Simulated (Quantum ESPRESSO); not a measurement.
# BiSCl: electron bands

A single layer of BiSCl with a hexagonal cell, 3.2 Å from its lowest to its highest nuclei, a = 4.067 Å in the plane. The plot shows bands taken from a PBE calculation with spin–orbit coupling by Quantum ESPRESSO (a plane-wave cutoff of 1034 eV). Dots are the computed points. Zero is the top of the valence band.

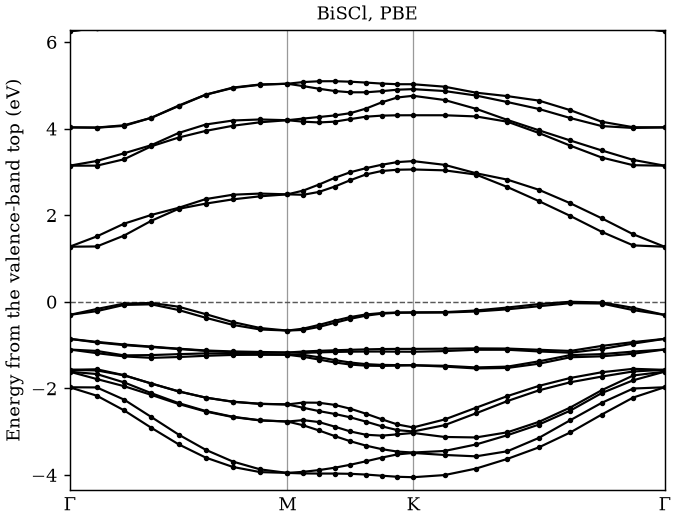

## Exercises

1. Where on the path is the highest filled state?
2. Where does the lowest empty state lie?
3. Is the gap on this path direct, and how large is it?

## Answers

1. Between Γ and K (about 37 % of the way from Γ).
2. At Γ.
3. Indirect, 1.27 eV; the smallest vertical gap is 1.44 eV.

Gaps from PBE tend to fall short of measured ones, often by a third or more.

Measured cost of this study's runs, whether or not they are used above (Quantum ESPRESSO's pw.x, PBE, spin-orbit, BiSCl, 3 atoms, cutoff 76 Ry), all on 4 MPI ranks of Intel Xeon 6975P-C (Granite Rapids), shared host:

| run | k-mesh | wall time |
| --- | --- | --- |
| SCF | 9×9×1 | 71 s |
| bands at fixed density | – | 41 s |

Each time is that of one step. Some steps read the files of earlier runs, which need not all be listed here.

[This study's Quantum ESPRESSO runs used version 7.5.]
